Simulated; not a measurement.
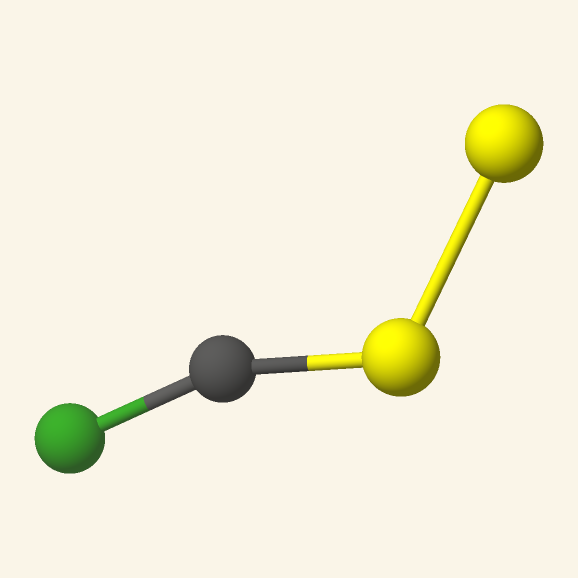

(Drawn from a calculation with the program.)

A ball-and-stick model of a molecule. Colours: boron green, carbon dark grey, sulfur yellow.

Charge −1, singlet.

Q: Give the formula.

A: CBS₂⁻, 4 atoms: 1 carbon, 1 boron and 2 sulfur.

Q: How many bonds of each kind are drawn?

A: 1 C–B, 1 C–S, 1 S–S. Sticks follow a distance rule.

Q: What is the point group of this geometry?

A: Cs.

Cost: the PBE0-D4/def2-TZVPD run behind this (4 atoms in its input) took 31 s (wall time) on 2 threads of Arm Neoverse V2. The host was shared, so the time is rough. The program was a development build.
